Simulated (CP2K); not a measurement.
# C5H5N (E-2,4-pentadienenitrile): a chain of runs

Aim: energy and forces (r2SCAN/SZV-GTH), then energy and gradient (r2SCAN/DZVP-GTH), then energy and forces, then energy and gradient (r2SCAN/TZVP-GTH), then energy and forces, then energy and gradient (r2SCAN/TZV2P-GTH), then energy and forces of C5H5N (E-2,4-pentadienenitrile). 

The results are computed with CP2K 2026.2.

### 1 The molecule

The species is C5H5N (11 atoms), meant as a singlet with charge 0. As SMILES, `C=C/C=C/C#N`. The C3–H10 distance was set to 1.299 Å, away from the relaxed value.

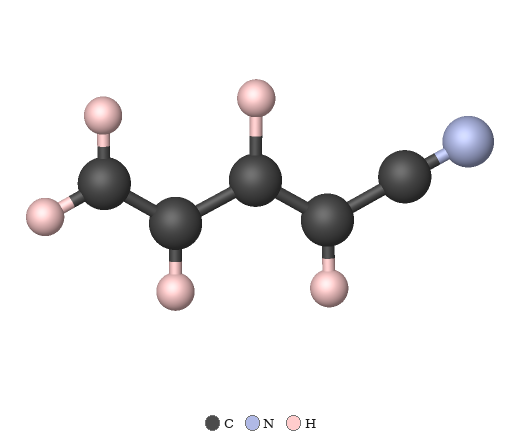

The structure, seen from a chosen angle (carbon dark grey, nitrogen light blue, hydrogen pink).

### 2 Energy and forces at r2SCAN/SZV-GTH (core potential) (run 1)

gas.inp reads:

```
&global
   project gas
   run_type ENERGY_FORCE
   print_level MEDIUM
&end
&force_eval
   method QUICKSTEP
   &dft
      basis_set_file_name GTH_BASIS_SETS
      potential_file_name POTENTIAL_UZH
      charge 0
      multiplicity 1
      &qs
         method GPW
         eps_default 1.0E-10
      &end
      &mgrid
         cutoff 500
         rel_cutoff 50
         ngrids 4
      &end
      &poisson
         periodic NONE
         poisson_solver WAVELET
      &end
      &scf
         scf_guess ATOMIC
         eps_scf 1.0E-06
         max_scf 100
         added_mos 5
         &diagonalization
            algorithm STANDARD
         &end
         &mixing
            method DIRECT_P_MIXING
            alpha 0.4
         &end
      &end
      &xc
         &xc_functional
            &mgga_x_r2scan
            &end
            &mgga_c_r2scan
            &end
         &end
      &end
      &print
         &moments
            periodic F
            reference COM
            max_moment 1
         &end
         &mo ON
            energies T
            occupation_numbers T
            ndigits 6
            &each
               qs_scf 0
            &end
            add_last NUMERIC
         &end
         &hirshfeld OFF
         &end
      &end
   &end
   &subsys
      &cell
         abc [angstrom] 12.6 12.6 12.6
         periodic NONE
      &end
      &coord
         C      8.030900     4.794300     5.618795
         C      6.987800     5.595810     5.415125
         C      6.311880     6.292160     6.477995
         C      5.256980     7.098910     6.279475
         C      4.611210     7.768390     7.330305
         N      4.077810     8.318130     8.185445
         H      8.522190     4.281870     4.810175
         H      8.426330     4.624990     6.606995
         H      6.605260     5.752300     4.414555
         H      6.765477     6.113042     7.682083
         H      4.851260     7.271760     5.290575
      &end
      &kind C
         basis_set SZV-GTH-q4
         potential GTH-SCAN-q4
      &end
      &kind N
         basis_set SZV-GTH-q5
         potential GTH-SCAN-q5
      &end
      &kind H
         basis_set SZV-GTH-q1
         potential GTH-SCAN-q1
      &end
   &end
   &print
      &forces ON
      &end
   &end
&end
```

Command:

```
$ OMP_NUM_THREADS=2 cp2k.psmp -i gas.inp -o gas.out
```

The program printed:

```text
CP2K| version string:                                       CP2K version 2026.2
[...]
 GLOBAL| Method name                                                        CP2K
[...]
 GLOBAL| Run type                                                   ENERGY_FORCE
[...]
 DFT| Spin restricted Kohn-Sham (RKS) calculation                            RKS
 DFT| Multiplicity                                                             1
[...]
 DFT| Charge                                                                   0
[...]
 FUNCTIONAL| MGGA_X_R2SCAN:
[...]
 FUNCTIONAL| MGGA_C_R2SCAN:
[...]
 QS| Method:                                                                 GPW
[...]
 QS| Density cutoff [a.u.]:                                                250.0
[...]
 QS| Relative density cutoff [a.u.]:                                        25.0
[...]
                             - Atoms:                                         11
[...]
                             - Spherical basis functions:                     29
[...]
 Number of electrons:                                                         30
[...]
     1 P_Mix/Diag. 0.40E+00    5.8     1.38132362       -40.4760133391 -4.05E+01
[...]
    14 DIIS/Diag.  0.29E-06    5.1     0.00000051       -40.4997330046 -4.87E-12
  *** SCF run converged in    14 steps ***
[...]
  Overlap energy of the core charge distribution:               0.00001021751636
  Self energy of the core charge distribution:                -99.15802706294316
  Core Hamiltonian energy:                                     27.38799584031694
  Hartree energy:                                              43.24345972175165
  Exchange-correlation energy:                                -11.97317172126342
  Total energy:                                               -40.49973300462164
[...]
  Dipole moment [Debye]
    X=  0.2866638E+01 Y= -0.2656446E+01 Z= -0.2541540E+01  Total=      4.6619462
 ENERGY| Total FORCE_EVAL ( QS ) energy [hartree]            -40.499733004621731
[...]
```

Run time: 82 s. Hardware: 2 threads of Intel Xeon 6975P-C (Granite Rapids), shared host; peak memory 2.2 GiB.

### 3 Energy and gradient at r2SCAN/DZVP-GTH (core potential) (run 2)

qs.inp reads:

```
&GLOBAL
   PROJECT_NAME qs
   RUN_TYPE ENERGY_FORCE
   PRINT_LEVEL MEDIUM
&END GLOBAL

&FORCE_EVAL
   METHOD QS
   &DFT
      BASIS_SET_FILE_NAME GTH_BASIS_SETS
      POTENTIAL_FILE_NAME POTENTIAL_UZH
      CHARGE 0
      MULTIPLICITY 1
      &QS
         METHOD GPW
         EPS_DEFAULT 1.0E-10
      &END QS
      &MGRID
         CUTOFF 500
         REL_CUTOFF 50
         NGRIDS 4
      &END MGRID
      &POISSON
         PERIODIC NONE
         POISSON_SOLVER WAVELET
      &END POISSON
      &SCF
         SCF_GUESS ATOMIC
         EPS_SCF 1.0E-06
         MAX_SCF 100
         ADDED_MOS 5
         &DIAGONALIZATION
            ALGORITHM STANDARD
         &END DIAGONALIZATION
         &MIXING
            METHOD DIRECT_P_MIXING
            ALPHA 0.4
         &END MIXING
      &END SCF
      &XC
         &XC_FUNCTIONAL
            &MGGA_X_R2SCAN
            &END MGGA_X_R2SCAN
            &MGGA_C_R2SCAN
            &END MGGA_C_R2SCAN
         &END XC_FUNCTIONAL
      &END XC
      &PRINT
         &MOMENTS
            PERIODIC F
            REFERENCE COM
            MAX_MOMENT 1
         &END MOMENTS
         &MO ON
            ENERGIES T
            OCCUPATION_NUMBERS T
            NDIGITS 6
            &EACH
               QS_SCF 0
            &END EACH
            ADD_LAST NUMERIC
         &END MO
         &HIRSHFELD OFF
         &END HIRSHFELD
      &END PRINT
   &END DFT
   &SUBSYS
      &CELL
         ABC [angstrom] 12.6 12.6 12.6
         PERIODIC NONE
      &END CELL
      &COORD
         C      8.030900     4.794300     5.618795
         C      6.987800     5.595810     5.415125
         C      6.311880     6.292160     6.477995
         C      5.256980     7.098910     6.279475
         C      4.611210     7.768390     7.330305
         N      4.077810     8.318130     8.185445
         H      8.522190     4.281870     4.810175
         H      8.426330     4.624990     6.606995
         H      6.605260     5.752300     4.414555
         H      6.689890     6.142890     7.481435
         H      4.851260     7.271760     5.290575
      &END COORD
      &KIND C
         BASIS_SET DZVP-GTH-q4
         POTENTIAL GTH-SCAN-q4
      &END KIND
      &KIND N
         BASIS_SET DZVP-GTH-q5
         POTENTIAL GTH-SCAN-q5
      &END KIND
      &KIND H
         BASIS_SET DZVP-GTH-q1
         POTENTIAL GTH-SCAN-q1
      &END KIND
   &END SUBSYS
   &PRINT
      &FORCES ON
      &END FORCES
   &END PRINT
&END FORCE_EVAL
```

Command:

```
$ OMP_NUM_THREADS=2 cp2k.psmp -i qs.inp > qs.out 2>&1
```

The program printed:

```text
CP2K| version string:                                       CP2K version 2026.2
[...]
 GLOBAL| Method name                                                        CP2K
[...]
 GLOBAL| Run type                                                   ENERGY_FORCE
[...]
 DFT| Spin restricted Kohn-Sham (RKS) calculation                            RKS
 DFT| Multiplicity                                                             1
[...]
 DFT| Charge                                                                   0
[...]
 FUNCTIONAL| MGGA_X_R2SCAN:
[...]
 FUNCTIONAL| MGGA_C_R2SCAN:
[...]
 QS| Method:                                                                 GPW
[...]
 QS| Density cutoff [a.u.]:                                                250.0
[...]
 QS| Relative density cutoff [a.u.]:                                        25.0
[...]
                             - Atoms:                                         11
[...]
                             - Spherical basis functions:                    103
[...]
 Number of electrons:                                                         30
[...]
     1 P_Mix/Diag. 0.40E+00    5.8     0.88507283       -40.5298573832 -4.05E+01
[...]
    18 DIIS/Diag.  0.46E-06    5.2     0.00000043       -41.1842719822 -1.23E-12
  *** SCF run converged in    18 steps ***
[...]
  Overlap energy of the core charge distribution:               0.00001053197514
  Self energy of the core charge distribution:                -99.15802706294316
  Core Hamiltonian energy:                                     30.53098669437098
  Hartree energy:                                              40.30564409628076
  Exchange-correlation energy:                                -12.86288624188971
  Total energy:                                               -41.18427198220600
[...]
  Dipole moment [Debye]
    X=  0.2745059E+01 Y= -0.2631453E+01 Z= -0.3026163E+01  Total=      4.8597896
 ENERGY| Total FORCE_EVAL ( QS ) energy [hartree]            -41.184271982206837
[...]
```

Wall time 1.7 min (2 threads of Intel Xeon 6975P-C (Granite Rapids), shared host); peak memory 2.2 GiB.

### 4 Energy and forces at r2SCAN/DZVP-GTH (core potential) (run 3)

run.inp reads:

```
&GLOBAL
 PROJECT_NAME run
 RUN_TYPE ENERGY_FORCE
 PRINT_LEVEL MEDIUM
&END GLOBAL

&FORCE_EVAL
 METHOD QUICKSTEP
 &DFT
  BASIS_SET_FILE_NAME GTH_BASIS_SETS
  POTENTIAL_FILE_NAME POTENTIAL_UZH
  &QS
   METHOD GPW
   EPS_DEFAULT 1.0E-10
  &END QS
  # real-space grids
  &MGRID
   CUTOFF 500
   REL_CUTOFF 50
   NGRIDS 4
  &END MGRID
  # no periodic images
  &POISSON
   PERIODIC NONE
   POISSON_SOLVER WAVELET
  &END POISSON
  &SCF
   SCF_GUESS ATOMIC
   EPS_SCF 1.0E-06
   MAX_SCF 100
   ADDED_MOS 5
   &DIAGONALIZATION
    ALGORITHM STANDARD
   &END DIAGONALIZATION
   &MIXING
    METHOD DIRECT_P_MIXING
    ALPHA 0.4
   &END MIXING
  &END SCF
  &XC
   &XC_FUNCTIONAL
    &MGGA_X_R2SCAN
    &END MGGA_X_R2SCAN
    &MGGA_C_R2SCAN
    &END MGGA_C_R2SCAN
   &END XC_FUNCTIONAL
  &END XC
  &PRINT
   &MOMENTS
    PERIODIC F
    REFERENCE COM
    MAX_MOMENT 1
   &END MOMENTS
   &MO ON
    ENERGIES T
    OCCUPATION_NUMBERS T
    NDIGITS 6
    &EACH
     QS_SCF 0
    &END EACH
    ADD_LAST NUMERIC
   &END MO
   &HIRSHFELD OFF
   &END HIRSHFELD
  &END PRINT
 &END DFT
 &SUBSYS
  # vacuum box
  &CELL
   ABC 12.6 12.6 12.6
   PERIODIC NONE
  &END CELL
  &COORD
   C      8.030900     4.794300     5.618795
   C      6.987800     5.595810     5.415125
   C      6.311880     6.292160     6.477995
   C      5.256980     7.098910     6.279475
   C      4.611210     7.768390     7.330305
   N      4.077810     8.318130     8.185445
   H      8.522190     4.281870     4.810175
   H      8.426330     4.624990     6.606995
   H      6.605260     5.752300     4.414555
   H      6.765477     6.113042     7.682083
   H      4.851260     7.271760     5.290575
  &END COORD
  &KIND C
   BASIS_SET DZVP-GTH-q4
   POTENTIAL GTH-SCAN-q4
  &END KIND
  &KIND N
   BASIS_SET DZVP-GTH-q5
   POTENTIAL GTH-SCAN-q5
  &END KIND
  &KIND H
   BASIS_SET DZVP-GTH-q1
   POTENTIAL GTH-SCAN-q1
  &END KIND
 &END SUBSYS
 &PRINT
  &FORCES ON
  &END FORCES
 &END PRINT
&END FORCE_EVAL
```

Command:

```
$ OMP_NUM_THREADS=2 cp2k.psmp run.inp > run.out
```

The program printed:

```text
CP2K| version string:                                       CP2K version 2026.2
[...]
 GLOBAL| Method name                                                        CP2K
[...]
 GLOBAL| Run type                                                   ENERGY_FORCE
[...]
 DFT| Spin restricted Kohn-Sham (RKS) calculation                            RKS
 DFT| Multiplicity                                                             1
[...]
 DFT| Charge                                                                   0
[...]
 FUNCTIONAL| MGGA_X_R2SCAN:
[...]
 FUNCTIONAL| MGGA_C_R2SCAN:
[...]
 QS| Method:                                                                 GPW
[...]
 QS| Density cutoff [a.u.]:                                                250.0
[...]
 QS| Relative density cutoff [a.u.]:                                        25.0
[...]
                             - Atoms:                                         11
[...]
                             - Spherical basis functions:                    103
[...]
 Number of electrons:                                                         30
[...]
     1 P_Mix/Diag. 0.40E+00    6.3     0.88543032       -40.4979078190 -4.05E+01
[...]
    17 DIIS/Diag.  0.20E-06    5.2     0.00000045       -41.1662764797 -2.13E-12
  *** SCF run converged in    17 steps ***
[...]
  Overlap energy of the core charge distribution:               0.00001021751636
  Self energy of the core charge distribution:                -99.15802706294316
  Core Hamiltonian energy:                                     30.34734529153062
  Hartree energy:                                              40.43993614729774
  Exchange-correlation energy:                                -12.79554107311567
  Total energy:                                               -41.16627647971411
[...]
  Dipole moment [Debye]
    X=  0.2735289E+01 Y= -0.2637275E+01 Z= -0.3115932E+01  Total=      4.9138639
 ENERGY| Total FORCE_EVAL ( QS ) energy [hartree]            -41.166276479713531
[...]
```

Wall time 1.7 min (2 threads of Intel Xeon 6975P-C (Granite Rapids), shared host); peak memory 2.2 GiB.

Runs 4 to 6 aren't shown in full; the table further down has their settings and results.

### 5 Energy and forces at r2SCAN/TZV2P-GTH (core potential) (run 7)

job.inp reads:

```
&GLOBAL
  PROJECT job
  RUN_TYPE ENERGY_FORCE
  PRINT_LEVEL MEDIUM
&END GLOBAL

&FORCE_EVAL
  METHOD Quickstep
  &DFT
    BASIS_SET_FILE_NAME GTH_BASIS_SETS
    POTENTIAL_FILE_NAME POTENTIAL_UZH
    &QS
      METHOD GPW
      EPS_DEFAULT 1.0E-10
    &END QS
    &MGRID
      CUTOFF 500
      REL_CUTOFF 50
      NGRIDS 4
    &END MGRID
    &POISSON
      PERIODIC NONE
      POISSON_SOLVER WAVELET
    &END POISSON
    &SCF
      SCF_GUESS ATOMIC
      EPS_SCF 1.0E-06
      MAX_SCF 100
      ADDED_MOS 5
      &DIAGONALIZATION
        ALGORITHM STANDARD
      &END DIAGONALIZATION
      &MIXING
        METHOD DIRECT_P_MIXING
        ALPHA 0.4
      &END MIXING
    &END SCF
    &XC
      &XC_FUNCTIONAL
        &MGGA_X_R2SCAN
        &END MGGA_X_R2SCAN
        &MGGA_C_R2SCAN
        &END MGGA_C_R2SCAN
      &END XC_FUNCTIONAL
    &END XC
    &PRINT
      &MOMENTS
        PERIODIC F
        REFERENCE COM
        MAX_MOMENT 1
      &END MOMENTS
      &MO ON
        ENERGIES T
        OCCUPATION_NUMBERS T
        NDIGITS 6
        &EACH
          QS_SCF 0
        &END EACH
        ADD_LAST NUMERIC
      &END MO
      &HIRSHFELD OFF
      &END HIRSHFELD
    &END PRINT
  &END DFT
  &SUBSYS
    &CELL
      ABC 12.6 12.6 12.6
      PERIODIC NONE
    &END CELL
    &COORD
      C      8.030900     4.794300     5.618795
      C      6.987800     5.595810     5.415125
      C      6.311880     6.292160     6.477995
      C      5.256980     7.098910     6.279475
      C      4.611210     7.768390     7.330305
      N      4.077810     8.318130     8.185445
      H      8.522190     4.281870     4.810175
      H      8.426330     4.624990     6.606995
      H      6.605260     5.752300     4.414555
      H      6.765477     6.113042     7.682083
      H      4.851260     7.271760     5.290575
    &END COORD
    &KIND C
      BASIS_SET TZV2P-GTH-q4
      POTENTIAL GTH-SCAN-q4
    &END KIND
    &KIND N
      BASIS_SET TZV2P-GTH-q5
      POTENTIAL GTH-SCAN-q5
    &END KIND
    &KIND H
      BASIS_SET TZV2P-GTH-q1
      POTENTIAL GTH-SCAN-q1
    &END KIND
  &END SUBSYS
  &PRINT
    &FORCES ON
    &END FORCES
  &END PRINT
&END FORCE_EVAL
```

Command:

```
$ OMP_NUM_THREADS=2 cp2k.psmp -i job.inp > job.out 2>&1
```

The program printed:

```text
CP2K| version string:                                       CP2K version 2026.2
[...]
 GLOBAL| Method name                                                        CP2K
[...]
 GLOBAL| Run type                                                   ENERGY_FORCE
[...]
 DFT| Spin restricted Kohn-Sham (RKS) calculation                            RKS
 DFT| Multiplicity                                                             1
[...]
 DFT| Charge                                                                   0
[...]
 FUNCTIONAL| MGGA_X_R2SCAN:
[...]
 FUNCTIONAL| MGGA_C_R2SCAN:
[...]
 QS| Method:                                                                 GPW
[...]
 QS| Density cutoff [a.u.]:                                                250.0
[...]
 QS| Relative density cutoff [a.u.]:                                        25.0
[...]
                             - Atoms:                                         11
[...]
                             - Spherical basis functions:                    177
[...]
 Number of electrons:                                                         30
[...]
     1 P_Mix/Diag. 0.40E+00    5.9     1.06142032       -40.5264754245 -4.05E+01
[...]
    20 DIIS/Diag.  0.90E-06    5.5     0.00000056       -41.2197609653 -7.78E-12
  *** SCF run converged in    20 steps ***
[...]
  Overlap energy of the core charge distribution:               0.00001021751636
  Self energy of the core charge distribution:                -99.15802706294316
  Core Hamiltonian energy:                                     30.29363242780391
  Hartree energy:                                              40.42696764142801
  Exchange-correlation energy:                                -12.78234418910103
  Total energy:                                               -41.21976096529590
[...]
  Dipole moment [Debye]
    X=  0.2702971E+01 Y= -0.2604742E+01 Z= -0.3070448E+01  Total=      4.8495760
 ENERGY| Total FORCE_EVAL ( QS ) energy [hartree]            -41.219760965291385
[...]
```

Wall time 1.9 min (2 threads of Intel Xeon 6975P-C (Granite Rapids), shared host); peak memory 2.2 GiB.

### 6 All runs side by side

| run | level | partner | energy (Eh) | dipole moment (D) | HOMO energy (eV) | LUMO energy (eV) | wall time |
| --- | --- | --- | --- | --- | --- | --- | --- |
| 1 | r2SCAN/SZV-GTH (core potential) | bond moved | -40.499733 | 4.66 | -9.79 | -5.93 | 82 s |
| 2 | r2SCAN/DZVP-GTH (core potential) | base | -41.184272 | 4.86 | -6.59 | -2.88 | 1.7 min |
| 3 | r2SCAN/DZVP-GTH (core potential) | bond moved | -41.166276 | 4.91 | -6.60 | -2.89 | 1.7 min |
| 4 | r2SCAN/TZVP-GTH (core potential) | base | -41.228319 | 4.80 | -6.67 | -2.98 | 1.7 min |
| 5 | r2SCAN/TZVP-GTH (core potential) | bond moved | -41.208867 | 4.85 | -6.67 | -2.98 | 1.8 min |
| 6 | r2SCAN/TZV2P-GTH (core potential) | base | -41.239594 | 4.81 | -6.67 | -3.00 | 2 min |
| 7 | r2SCAN/TZV2P-GTH (core potential) | bond moved | -41.219761 | 4.85 | -6.68 | -3.00 | 1.9 min |

### 7 Results

```
                                                                            quantity         value
                                               run 7, r2SCAN/TZV2P-GTH: total energy  -41.21976 Eh
                                              run 7, r2SCAN/TZV2P-GTH: dipole moment        4.85 D
                                                run 7, r2SCAN/TZV2P-GTH: HOMO energy      -6.68 eV
                                                run 7, r2SCAN/TZV2P-GTH: LUMO energy      -3.00 eV
                                              run 7, r2SCAN/TZV2P-GTH: HOMO–LUMO gap       3.68 eV
                                   run 7, r2SCAN/TZV2P-GTH: largest force on an atom    4.121 eV/Å
 energy change with the C3–H10 bond stretched from 1.083 to 1.299 Å, r2SCAN/DZVP-GTH      0.490 eV
 energy change with the C3–H10 bond stretched from 1.083 to 1.299 Å, r2SCAN/TZVP-GTH      0.529 eV
energy change with the C3–H10 bond stretched from 1.083 to 1.299 Å, r2SCAN/TZV2P-GTH      0.540 eV
```

In words: At r2SCAN/DZVP-GTH: with the C3–H10 bond stretched from 1.083 to 1.299 Å the energy rises by 0.49 eV (11.3 kcal/mol). The first shape isn't relaxed at this level, so the change isn't measured from a minimum. At r2SCAN/TZVP-GTH: with the C3–H10 bond stretched from 1.083 to 1.299 Å the energy rises by 0.53 eV (12.2 kcal/mol). At r2SCAN/TZV2P-GTH: with the C3–H10 bond stretched from 1.083 to 1.299 Å the energy rises by 0.54 eV (12.4 kcal/mol). Over runs 1, 3, 5, 7 the dipole moment (its size) runs from 4.66 D (r2SCAN/SZV-GTH) to 4.91 D (r2SCAN/DZVP-GTH). Over runs 1, 3, 5, 7 the HOMO–LUMO gap runs from 3.68 eV (r2SCAN/TZV2P-GTH) to 3.85 eV (r2SCAN/SZV-GTH). In run 1 the basis is minimal, so the values are rough. All runs together took 12 min, the longest 2 min.
